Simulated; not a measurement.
Run report: ScAlN$_{2}$, single-point calculation

ScAlN$_{2}$ (R-3m, 4 atoms in the cell), set up with DFT, r2SCAN, plane waves, PAW.

The structure was built on a prototype by a generator; it need not be a known phase. The geometry comes from this level: r2SCAN.

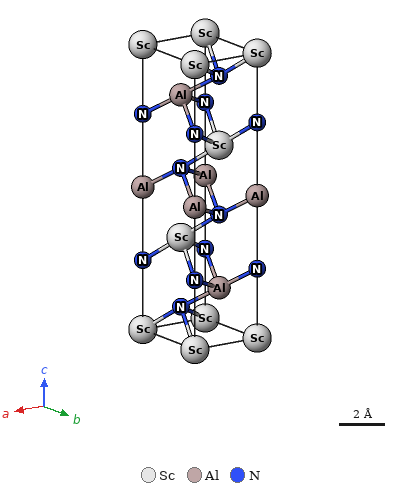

**Figure 1.** The structure (ball-and-stick view of the cell 3 times as large as that of the calculation, set on its symmetry axes, seen at an oblique angle). Near neighbours in the crystal (not all of them lie inside the picture): Sc has 6 N at 2.20 Å; Al has 6 N at 2.09 Å; N has 3 Al at 2.09 Å and 3 Sc at 2.20 Å.

**What the run reported**

| quantity | value |
| --- | --- |
| outcome | refused by the program |
| space group (tolerance 0.01 Å) | R-3m (166) |
| hardware | 4 CPU threads, shared host |

Some settings of this run were drawn to be unusual or wrong. The program refused the input: “inconsistent input (total_charge): 100 leaves -76.000 electrons of the 24 valence electrons — a charged cell must keep at least one electron”

**The input**
```yaml
crystal:
  lattice:
    - [1.5184655389, 0.8766864876, 4.9153867985]
    - [-1.5184655389, 0.8766864876, 4.9153867985]
    - [0.0, -1.7533729753, 4.9153867985]
  atoms:
    - { symbol: Sc, position: [1.0, 0.0, 0.0] }
    - { symbol: Al, position: [0.5, 0.5, 0.5] }
    - { symbol: "N", position: [0.2433103314, 0.2433103314, 0.2433103314] }
    - { symbol: "N", position: [0.7566896686, 0.7566896686, 0.7566896686] }
kpoints:
  mp_grid: { grid: [6, 6, 6] }
hamiltonian:
  xc: r2scan
scf:
  occupations: { method: fixed }
  n_extra_bands: 5
  max_iter: 54
output:
  forces: true
  stress: true
  eigenvalues: true
total_charge: 100
```

Launch command:
```bash
dft run input.yaml --threads 4 --pin off --max-ram 3686MiB --backend cpu --events-out ev --progress --plain --runs-dir out
```

**What the program printed**
```
Error: inconsistent input (total_charge): 100 leaves -76.000 electrons of the 24 valence electrons — a charged cell must keep at least one electron
```

Cost: the run behind this (4 atoms in its input) lasted 0.09 s of wall time on 4 threads (processor not recorded). The program was a development build.
